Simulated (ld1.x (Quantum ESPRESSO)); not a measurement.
**Mn: generating and testing a TM potential**

Aim: build the potential from the settings below, then test how well it stands in for the atom: other configurations, scattering, ghost states and the plane-wave cutoff that it needs.

Method: ld1.x (Quantum ESPRESSO) 7.5, PBEsol, scalar-relativistic.

## (1) The atom and the settings

Typed settings, in words:

| Quantity | Value |
| --- | --- |
| element | manganese (Mn, Z = 25) |
| type | norm-conserving Troullier–Martins (Kleinman–Bylander form) |
| frozen core | [Ar] |
| valence charge | 7 |
| reference configuration | 3d5 4s2 4p0 |
| partial waves | 4s (bound): rc 1.80 bohr; 3d (bound): rc 0.95 bohr; 4p (bound, empty): rc 3.70 bohr |
| local potential | the p channel |
| core correction | Bessel-smoothed model core, default radius (core density twice the valence density) |

An earlier all-electron run gives the scale for the radii.

All-electron outer shells of the reference configuration (PBEsol, scalar-relativistic, ld1.x):

```
shell  level (eV)  outermost node (bohr)  outermost maximum (bohr)
   3s      -85.64                   0.34                      0.74
   3p      -54.48                   0.31                      0.75
   3d       -6.79                      –                      0.76
   4s       -5.12                   1.05                      2.51
   4p       -1.35                   1.16                      3.38
```

## (2) The generation run

Input file Mn.in:

```
 &input
   title='Mn', zed=25., rel=1, dft='PBESOL', iswitch=3,
   config='[Ar] 3d5 4s2 4p0',
   nld=3, rlderiv=4.00, eminld=-2.0, emaxld=5.0, deld=0.02
 /
 &inputp
   pseudotype=2, tm=.true., lloc=1,
   nlcc=.true., new_core_ps=.true.,
   file_pseudopw='Mn.UPF', file_wfcaegen='ae.wfc', file_wfcncgen='nc.wfc', file_beta='beta', file_chi='chi'
 /
3
4S  1  0   2.00   0.00  1.80  1.80  0.0
3D  3  2   5.00   0.00  0.95  0.95  0.0
4P  2  1   0.00   0.00  3.70  3.70  0.0
 &test
   configts(1)='3d5 4s2 4p0'
 /
```

On the command line:

```
$ ld1.x < Mn.in > Mn.out
```

The output, Mn.out (without the banner and most projector matrices):

```text
     Program LD1 v.7.5
     --------------------------- All-electron run ----------------------------

     Mn
     scalar relativistic calculation

     atomic number is 25.00
     dft =PBESOL   lsd =0 sic =0 latt =0  beta=0.20 tr2=1.0E-14
     Exchange-correlation= PBESOL
                           (   1   4  10   8   0   0   0)
     mesh =1187 r(mesh) = 100.09544 a.u. xmin = -7.00 dx = 0.01250
     1 Ry =  13.60569312 eV, c = 137.03599908

     n l     nl                  e(Ry)          e(Ha)          e(eV)
     1 0     1S 1( 2.00)      -472.0547      -236.0274     -6422.6318
     2 0     2S 1( 2.00)       -54.6174       -27.3087      -743.1073
     2 1     2P 1( 6.00)       -46.2864       -23.1432      -629.7589
     3 0     3S 1( 2.00)        -6.2947        -3.1474       -85.6441
     3 1     3P 1( 6.00)        -4.0044        -2.0022       -54.4824
     3 2     3D 1( 5.00)        -0.4993        -0.2497        -6.7940
     4 0     4S 1( 2.00)        -0.3766        -0.1883        -5.1246
     4 1     4P 1( 0.00)        -0.0990        -0.0495        -1.3473

     final scf error:  8.7E-15 reached in  28 iterations

     Etot =   -2314.330920 Ry,   -1157.165460 Ha,  -31488.076280 eV

     Ekin =    2339.588539 Ry,    1169.794269 Ha,   31831.723693 eV
     Encl =   -5527.166570 Ry,   -2763.583285 Ha,  -75200.932189 eV
     Eh   =     974.781424 Ry,     487.390712 Ha,   13262.576924 eV
     Exc  =    -101.534313 Ry,     -50.767157 Ha,   -1381.444708 eV

     normalization and overlap integrals

     s(1S/1S) =  1.000000  <r> =   0.0609  <r2> =    0.0050  r(max) =   0.0400
     s(2S/2S) =  1.000000  <r> =   0.2797  <r2> =    0.0924  r(max) =   0.2331
     s(2P/2P) =  1.000000  <r> =   0.2473  <r2> =    0.0752  r(max) =   0.1885
     s(3S/3S) =  1.000000  <r> =   0.8522  <r2> =    0.8387  r(max) =   0.7361
     s(3P/3P) =  1.000000  <r> =   0.9048  <r2> =    0.9664  r(max) =   0.7547
     s(3D/3D) =  1.000000  <r> =   1.2237  <r2> =    2.0297  r(max) =   0.7642
     s(4S/4S) =  1.000000  <r> =   3.0808  <r2> =   11.0264  r(max) =   2.5058
     s(4P/4P) =  1.000000  <r> =   4.4782  <r2> =   24.1204  r(max) =   3.3825

     ------------------------ End of All-electron run ------------------------

     --------------------- Generating NC pseudopotential ---------------------

      Generating local pot.: lloc=1, matching radius rcloc =   3.7000

      Computing core charge for nlcc:

       r > 1.08 : true rho core
      Core charge pseudized with two Bessel functions
      Integrated core pseudo-charge :  10.41

      Wfc   4S  rcut= 1.788  Using Troullier-Martins method

      Wfc   3D  rcut= 0.957  Using Troullier-Martins method

     ------------------- End of pseudopotential generation -------------------

     [... the all-electron block is printed once more ...]


     Computing logarithmic derivative in   4.00440
     Computing logarithmic derivative in   4.00440
     Computing the partial wave expansion
     R is outside the sphere for l=    0 j= 0.00
       no projector for channel:   1
     R is outside the sphere for l=    2 j= 0.00

     ---------------------- Testing the pseudopotential ----------------------

     Mn
     scalar relativistic calculation

     atomic number is 25.00   valence charge is  7.00
     dft =PBESOL   lsd =0 sic =0 latt =0  beta=0.20 tr2=1.0E-14
     mesh =1187 r(mesh) = 100.09544 xmin = -7.00 dx = 0.01250

     n l     nl             e AE (Ry)        e PS (Ry)    De AE-PS (Ry)
     3 2     3D   1( 5.00)       -0.49935       -0.49931       -0.00004
     1 0     4S   1( 2.00)       -0.37665       -0.37665       -0.00000
     2 1     4P   1( 0.00)       -0.09902       -0.09902       -0.00000

     eps = 4.7E-15  iter =  6

     Etot =   -2314.330920 Ry,   -1157.165460 Ha,  -31488.076280 eV
     Etotps =   -49.556300 Ry,     -24.778150 Ha,    -674.247811 eV

     Ekin =      58.448838 Ry,      29.224419 Ha,     795.236951 eV
     Encl =     -49.593871 Ry,     -24.796936 Ha,    -674.758992 eV
     Ehrt =      27.776091 Ry,      13.888045 Ha,     377.912969 eV
     Ecxc =     -29.577187 Ry,     -14.788594 Ha,    -402.418133 eV
     (Ecc =     -19.332252 Ry,      -9.666126 Ha,    -263.028684 eV)
     Epseu=     -56.610170 Ry,     -28.305085 Ha,    -770.220606 eV

     ---------------------- End of pseudopotential test ----------------------
```

It took 0.99 s on 1 thread of Neoverse-V2, shared host. (Generation and the later configuration tests together.)

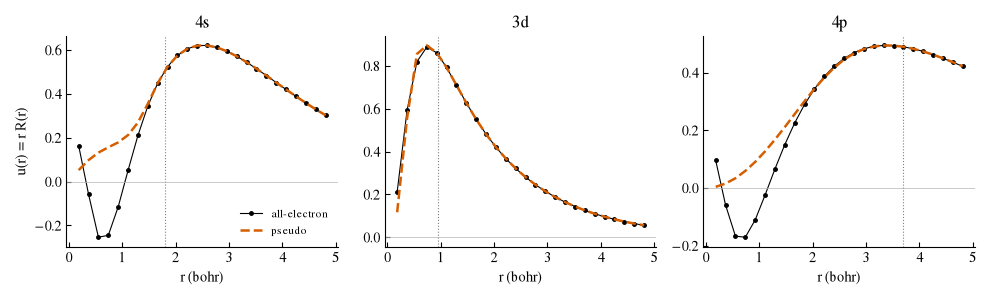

Bound waves of the atom and their pseudo partners (4s, 3d, 4p), with the matching radii dotted. The curves join 26 sampled radii, too few to resolve the innermost nodes.

## (3) Testing the new file in other configurations

Input file Mn.test.in:

```
 &input
   title='Mn', zed=25., rel=1, dft='PBESOL', iswitch=2,
   config='[Ar] 3d5 4s2 4p0'
 /
 &test
   file_pseudo='Mn.UPF', nconf=8,
   configts(1)='3d5 4s2 4p0',
   configts(2)='3d5 4s1 4p0',
   configts(3)='3d5 4s0 4p0',
   configts(4)='3d4 4s0 4p0',
   configts(5)='3d5 4s1 4p1',
   configts(6)='3d4 4s2 4p0',
   configts(7)='3d4 4s2 4p1',
   configts(8)='3d6 4s0 4p0'
 /
```

On the command line:

```
$ ld1.x < Mn.test.in > Mn.test.out
```

Mn.test.out, the pseudopotential blocks, each with the warnings that came before it:

```text
     ---------------------- Testing the pseudopotential ----------------------

     Mn
     scalar relativistic calculation

     atomic number is 25.00   valence charge is  7.00
     dft =PBESOL   lsd =0 sic =0 latt =0  beta=0.20 tr2=1.0E-14
     mesh =1187 r(mesh) = 100.09544 xmin = -7.00 dx = 0.01250

     n l     nl             e AE (Ry)        e PS (Ry)    De AE-PS (Ry)
     3 2     3D   1( 5.00)       -0.49935       -0.49931       -0.00004
     1 0     4S   1( 2.00)       -0.37665       -0.37665       -0.00000
     2 1     4P   1( 0.00)       -0.09902       -0.09902       -0.00000

     eps = 3.7E-17  iter =  6

     Etot =   -2314.330920 Ry,   -1157.165460 Ha,  -31488.076280 eV
     Etotps =   -49.556301 Ry,     -24.778151 Ha,    -674.247827 eV

     Ekin =      58.448836 Ry,      29.224418 Ha,     795.236932 eV
     Encl =     -49.593872 Ry,     -24.796936 Ha,    -674.758998 eV
     Ehrt =      27.776091 Ry,      13.888046 Ha,     377.912974 eV
     Ecxc =     -29.577187 Ry,     -14.788594 Ha,    -402.418133 eV
     (Ecc =     -19.332252 Ry,      -9.666126 Ha,    -263.028684 eV)
     Epseu=     -56.610170 Ry,     -28.305085 Ha,    -770.220601 eV

     ---------------------- End of pseudopotential test ----------------------

     ---------------------- Testing the pseudopotential ----------------------

     Mn
     scalar relativistic calculation

     atomic number is 25.00   valence charge is  7.00
     dft =PBESOL   lsd =0 sic =0 latt =0  beta=0.20 tr2=1.0E-14
     mesh =1187 r(mesh) = 100.09544 xmin = -7.00 dx = 0.01250

     n l     nl             e AE (Ry)        e PS (Ry)    De AE-PS (Ry)
     3 2     3D   1( 5.00)       -1.09763       -1.09843        0.00080
     1 0     4S   1( 1.00)       -0.87298       -0.87509        0.00211
     2 1     4P   1( 0.00)       -0.52585       -0.52855        0.00270

     eps = 2.6E-15  iter =  9

     Etot =   -2313.711153 Ry,   -1156.855577 Ha,  -31479.643927 eV
     Etotps =   -48.935486 Ry,     -24.467743 Ha,    -665.801200 eV
     dEtot_ae =       0.619766 Ry
     dEtot_ps =       0.620816 Ry,   Delta E=      -0.001049 Ry

     Ekin =      59.242330 Ry,      29.621165 Ha,     806.032961 eV
     Encl =     -45.285082 Ry,     -22.642541 Ha,    -616.134930 eV
     Ehrt =      23.912703 Ry,      11.956351 Ha,     325.348896 eV
     Ecxc =     -29.238477 Ry,     -14.619239 Ha,    -397.809746 eV
     (Ecc =     -19.332252 Ry,      -9.666126 Ha,    -263.028684 eV)
     Epseu=     -57.566959 Ry,     -28.783480 Ha,    -783.238382 eV

     ---------------------- End of pseudopotential test ----------------------

     Warning: n=3, l=2 expected 0 nodes, found 1
     ---------------------- Testing the pseudopotential ----------------------

     Mn
     scalar relativistic calculation

     atomic number is 25.00   valence charge is  7.00
     dft =PBESOL   lsd =0 sic =0 latt =0  beta=0.20 tr2=1.0E-14
     mesh =1187 r(mesh) = 100.09544 xmin = -7.00 dx = 0.01250

     n l     nl             e AE (Ry)        e PS (Ry)    De AE-PS (Ry)
     3 2     3D   1( 5.00)       -1.78459       -1.78365       -0.00094
     1 0     4S   1( 0.00)       -1.41309       -1.41480        0.00171
     2 1     4P   1( 0.00)       -1.00490       -1.01386        0.00895  !

     eps = 4.4E-15  iter =  9

     Etot =   -2312.571083 Ry,   -1156.285542 Ha,  -31464.132484 eV
     Etotps =   -47.792819 Ry,     -23.896409 Ha,    -650.254424 eV
     dEtot_ae =       1.759837 Ry
     dEtot_ps =       1.763483 Ry,   Delta E=      -0.003646 Ry

     Ekin =      60.169223 Ry,      30.084611 Ha,     818.643979 eV
     Encl =     -40.377885 Ry,     -20.188942 Ha,    -549.369110 eV
     Ehrt =      20.101523 Ry,      10.050762 Ha,     273.495159 eV
     Ecxc =     -28.902574 Ry,     -14.451287 Ha,    -393.239547 eV
     (Ecc =     -19.332252 Ry,      -9.666126 Ha,    -263.028684 eV)
     Epseu=     -58.783106 Ry,     -29.391553 Ha,    -799.784905 eV

     ---------------------- End of pseudopotential test ----------------------

     ---------------------- Testing the pseudopotential ----------------------

     Mn
     scalar relativistic calculation

     atomic number is 25.00   valence charge is  7.00
     dft =PBESOL   lsd =0 sic =0 latt =0  beta=0.20 tr2=1.0E-14
     mesh =1187 r(mesh) = 100.09544 xmin = -7.00 dx = 0.01250

     n l     nl             e AE (Ry)        e PS (Ry)    De AE-PS (Ry)
     3 2     3D   1( 4.00)       -3.02539       -3.12967        0.10428  !
     1 0     4S   1( 0.00)       -2.19616       -2.18866       -0.00750  !
     2 1     4P   1( 0.00)       -1.70098       -1.72902        0.02804  !

     eps = 2.7E-16  iter =  7

     Etot =   -2310.183860 Ry,   -1155.091930 Ha,  -31431.652658 eV
     Etotps =   -45.357647 Ry,     -22.678823 Ha,    -617.122221 eV
     dEtot_ae =       4.147060 Ry
     dEtot_ps =       4.198655 Ry,   Delta E=      -0.051595 Ry

     Ekin =      52.807721 Ry,      26.403861 Ha,     718.485651 eV
     Encl =     -33.033041 Ry,     -16.516521 Ha,    -449.437425 eV
     Ehrt =      13.901006 Ry,       6.950503 Ha,     189.132818 eV
     Ecxc =     -27.438511 Ry,     -13.719255 Ha,    -373.319958 eV
     (Ecc =     -19.332252 Ry,      -9.666126 Ha,    -263.028684 eV)
     Epseu=     -51.594821 Ry,     -25.797411 Ha,    -701.983308 eV

     ---------------------- End of pseudopotential test ----------------------

     ---------------------- Testing the pseudopotential ----------------------

     Mn
     scalar relativistic calculation

     atomic number is 25.00   valence charge is  7.00
     dft =PBESOL   lsd =0 sic =0 latt =0  beta=0.20 tr2=1.0E-14
     mesh =1187 r(mesh) = 100.09544 xmin = -7.00 dx = 0.01250

     n l     nl             e AE (Ry)        e PS (Ry)    De AE-PS (Ry)
     3 2     3D   1( 5.00)       -0.61356       -0.61513        0.00157
     1 0     4S   1( 1.00)       -0.44865       -0.44870        0.00004
     2 1     4P   1( 1.00)       -0.15564       -0.15578        0.00014

     eps = 7.8E-16  iter =  9

     Etot =   -2314.045442 Ry,   -1157.022721 Ha,  -31484.192156 eV
     Etotps =   -49.270786 Ry,     -24.635393 Ha,    -670.363198 eV
     dEtot_ae =       0.285478 Ry
     dEtot_ps =       0.285515 Ry,   Delta E=      -0.000037 Ry

     Ekin =      59.105077 Ry,      29.552538 Ha,     804.165535 eV
     Encl =     -48.759162 Ry,     -24.379581 Ha,    -663.402200 eV
     Ehrt =      27.025504 Ry,      13.512752 Ha,     367.700716 eV
     Ecxc =     -29.483332 Ry,     -14.741666 Ha,    -401.141168 eV
     (Ecc =     -19.332252 Ry,      -9.666126 Ha,    -263.028684 eV)
     Epseu=     -57.158873 Ry,     -28.579436 Ha,    -777.686081 eV

     ---------------------- End of pseudopotential test ----------------------

     ---------------------- Testing the pseudopotential ----------------------

     Mn
     scalar relativistic calculation

     atomic number is 25.00   valence charge is  7.00
     dft =PBESOL   lsd =0 sic =0 latt =0  beta=0.20 tr2=1.0E-14
     mesh =1187 r(mesh) = 100.09544 xmin = -7.00 dx = 0.01250

     n l     nl             e AE (Ry)        e PS (Ry)    De AE-PS (Ry)
     3 2     3D   1( 4.00)       -1.48828       -1.58970        0.10142  !
     1 0     4S   1( 2.00)       -0.99860       -1.00463        0.00603  !
     2 1     4P   1( 0.00)       -0.61280       -0.61747        0.00467

     eps = 7.5E-15  iter = 11

     Etot =   -2313.359785 Ry,   -1156.679892 Ha,  -31474.863311 eV
     Etotps =   -48.540903 Ry,     -24.270451 Ha,    -660.432627 eV
     dEtot_ae =       0.971135 Ry
     dEtot_ps =       1.015398 Ry,   Delta E=      -0.044263 Ry

     Ekin =      52.127513 Ry,      26.063756 Ha,     709.230940 eV
     Encl =     -43.549719 Ry,     -21.774860 Ha,    -592.524114 eV
     Ehrt =      21.491966 Ry,      10.745983 Ha,     292.413098 eV
     Ecxc =     -28.353720 Ry,     -14.176860 Ha,    -385.772012 eV
     (Ecc =     -19.332252 Ry,      -9.666126 Ha,    -263.028684 eV)
     Epseu=     -50.256943 Ry,     -25.128471 Ha,    -683.780539 eV

     ---------------------- End of pseudopotential test ----------------------

     ---------------------- Testing the pseudopotential ----------------------

     Mn
     scalar relativistic calculation

     atomic number is 25.00   valence charge is  7.00
     dft =PBESOL   lsd =0 sic =0 latt =0  beta=0.20 tr2=1.0E-14
     mesh =1187 r(mesh) = 100.09544 xmin = -7.00 dx = 0.01250

     n l     nl             e AE (Ry)        e PS (Ry)    De AE-PS (Ry)
     3 2     3D   1( 4.00)       -0.95585       -1.05003        0.09418  !
     1 0     4S   1( 2.00)       -0.52892       -0.53101        0.00209
     2 1     4P   1( 1.00)       -0.19238       -0.19178       -0.00060

     eps = 5.3E-15  iter = 14

     Etot =   -2313.755543 Ry,   -1156.877772 Ha,  -31480.247880 eV
     Etotps =   -48.937919 Ry,     -24.468960 Ha,    -665.834309 eV
     dEtot_ae =       0.575377 Ry
     dEtot_ps =       0.618382 Ry,   Delta E=      -0.043005 Ry

     Ekin =      52.203824 Ry,      26.101912 Ha,     710.269206 eV
     Encl =     -47.336235 Ry,     -23.668117 Ha,    -644.042284 eV
     Ehrt =      24.910341 Ry,      12.455170 Ha,     338.922453 eV
     Ecxc =     -28.685902 Ry,     -14.342951 Ha,    -390.291579 eV
     (Ecc =     -19.332252 Ry,      -9.666126 Ha,    -263.028684 eV)
     Epseu=     -50.029947 Ry,     -25.014973 Ha,    -680.692105 eV

     ---------------------- End of pseudopotential test ----------------------

     ---------------------- Testing the pseudopotential ----------------------

     Mn
     scalar relativistic calculation

     atomic number is 25.00   valence charge is  7.00
     dft =PBESOL   lsd =0 sic =0 latt =0  beta=0.20 tr2=1.0E-14
     mesh =1187 r(mesh) = 100.09544 xmin = -7.00 dx = 0.01250

     n l     nl             e AE (Ry)        e PS (Ry)    De AE-PS (Ry)
     3 2     3D   1( 6.00)       -0.78486       -0.74534       -0.03952  !
     1 0     4S   1( 0.00)       -0.75452       -0.76545        0.01092  !
     2 1     4P   1( 0.00)       -0.44116       -0.45277        0.01162  !

     eps = 3.5E-15  iter =  9

     Etot =   -2313.833008 Ry,   -1156.916504 Ha,  -31481.301851 eV
     Etotps =   -49.027475 Ry,     -24.513738 Ha,    -667.052785 eV
     dEtot_ae =       0.497911 Ry
     dEtot_ps =       0.528826 Ry,   Delta E=      -0.030914 Ry

     Ekin =      64.247617 Ry,      32.123809 Ha,     874.133367 eV
     Encl =     -46.705454 Ry,     -23.352727 Ha,    -635.460069 eV
     Ehrt =      25.939193 Ry,      12.969597 Ha,     352.920703 eV
     Ecxc =     -29.904945 Ry,     -14.952472 Ha,    -406.877501 eV
     (Ecc =     -19.332252 Ry,      -9.666126 Ha,    -263.028684 eV)
     Epseu=     -62.603888 Ry,     -31.301944 Ha,    -851.769284 eV

     ---------------------- End of pseudopotential test ----------------------
```

Energies count from the reference configuration 3d5 4s2 4p0; the error is all-electron less pseudo. A star marks tests that logged a warning.

```tsv
valence configuration	charge	ΔE all-electron (eV)	error AE − PS (meV)
3d5 4s1 4p0	+1	8.432	-14
3d5 4s0 4p0 *	+2	23.944	-50
3d4 4s0 4p0	+3	56.424	-702
3d5 4s1 4p1	0	3.884	-0.5
3d4 4s2 4p0	+1	13.213	-602
3d4 4s2 4p1	0	7.828	-585
3d6 4s0 4p0	+1	6.774	-421
```

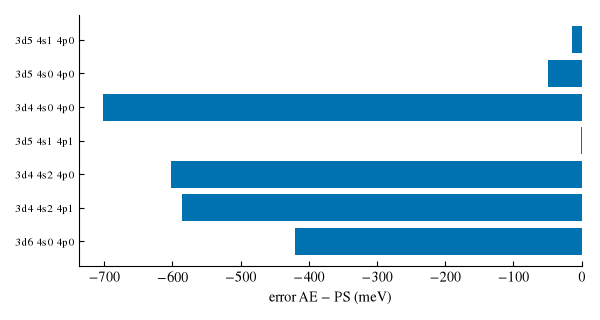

Error of the potential in each test configuration.

## (4) Logarithmic derivatives

Taken from the files of the generation run. The phase is arctan(r·u′/u) with u = r·R, unwrapped, with energies in Ry. A pole is an energy at which the radial function vanishes at the test radius. The pseudo phase is shifted by a multiple of π to meet the all-electron one at the reference energy. Levels narrower than the energy grid can be missing from the poles. The last column is the largest difference on the grid between −1 and +1 Ry.

| channel | radius (bohr) | reference (Ry) | poles AE | poles PS | window around the reference with phases within 0.05 rad (Ry) | largest difference near zero (rad) |
| --- | --- | --- | --- | --- | --- | --- |
| s | 4.00 | -0.38 | -0.05, 2.89 | -0.05, 3.56 | below 0.8 | 0.085 |
| p | 4.00 | -0.10 | 0.49, 3.52 | 0.48, 3.05 | below 1.2 | 0.016 |
| d | 4.00 | -0.50 | -0.48, 1.49, 4.61 | -0.48, 1.79 | below 0.2 | 0.305 |

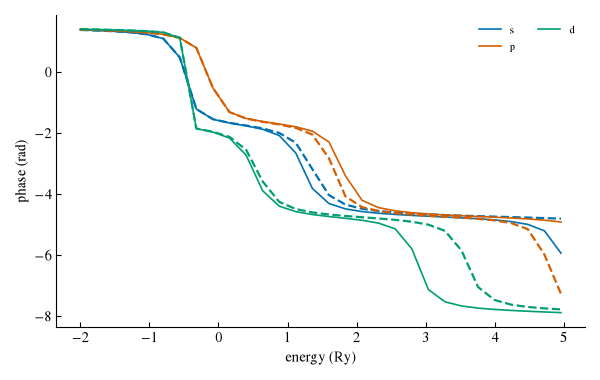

All-electron (solid) and pseudo (dashed) phases against energy.

## (5) Cutoff and ghost test in a Bessel basis

This step uses the generator's waves and projectors in a separate script. Basis: spherical Bessel functions vanishing at 20 bohr, q² up to the cutoff; potential fixed at the reference.

All-electron valence levels (Ry): 4s -0.3766, 3d -0.4994, 4p -0.0990. The lowest levels of each channel (Ry) by cutoff; the last column sums, over occupied levels, occupation times the distance from the level at 400 Ry. A positive value at high cutoff is not a bound level.

```tsv
cutoff (Ry)	s #1	s #2	d #1	p #1	f #1	Σ f·Δε (mRy)
8	-1.3111	-0.3092	0.0578	-0.0990	0.1105	2920.5
15	-3.0811	-0.3577	0.0577	-0.0990	0.1105	2823.2
25	-6.4767	-0.3748	0.0576	-0.0990	0.1105	2788.3
40	-6.9668	-0.3760	0.0571	-0.0990	0.1105	2783.9
55	-7.1813	-0.3764	0.0559	-0.0990	0.1105	2776.9
70	-7.2493	-0.3765	0.0469	-0.0990	0.1105	2731.2
100	-7.2887	-0.3766	-0.2526	-0.0990	0.1105	1233.9
140	-7.3104	-0.3766	-0.4630	-0.0990	0.1105	181.5
200	-7.3161	-0.3766	-0.4988	-0.0990	0.1105	2.9
230	-7.3167	-0.3766	-0.4992	-0.0990	0.1105	0.9
300	-7.3171	-0.3766	-0.4993	-0.0990	0.1105	0.4
400	-7.3173	-0.3766	-0.4993	-0.0990	0.1105	0.0
```

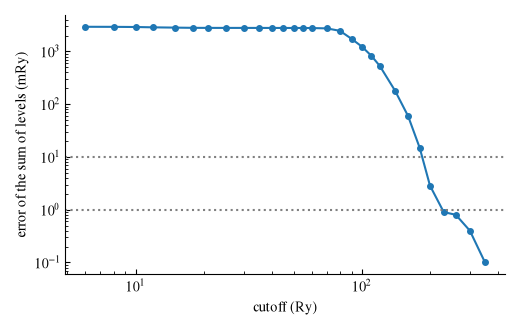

Occupation-weighted error of the valence levels against the cutoff; the dotted lines mark 10 and 1 mRy.

The sum stays within 10 mRy from 200 Ry and within 1 mRy from 230 Ry. The sum leaves out empty levels, which can need more. Ghost test: ghost state, bound below the all-electron valence or empty levels of the same l: s at -99.6 eV.

## (6) Outcome

```
                                                quantity                      value
               cutoffs for 10 and 1 mRy, occupied levels          200 Ry and 230 Ry
                                            bound ghosts             s at -99.56 eV
                            largest test error (AE − PS)  -702 meV, for 3d4 4s0 4p0
largest phase difference near zero energy, channels read                  0.305 rad
```

**Reading.** A bound ghost (s) makes it unfit for use: electrons can fall into a state that the atom doesn't have. By total energies transferability is poor: the largest error is 702 meV on 56.4 eV, for 3d4 4s0 4p0. That test lies far up in energy; among those under 40 eV, nearer to bonding, the largest error is 602 meV. By its cutoff, 200 Ry for the looser tolerance, it is very hard. The slowest occupied level is 3d: taken alone it needs 200 Ry to come within 1 mRy, against 40 Ry for 4s. Near zero energy the largest phase difference among the channels read is 0.30 rad, in the d channel. All of this concerns the isolated atom, not yet a solid.
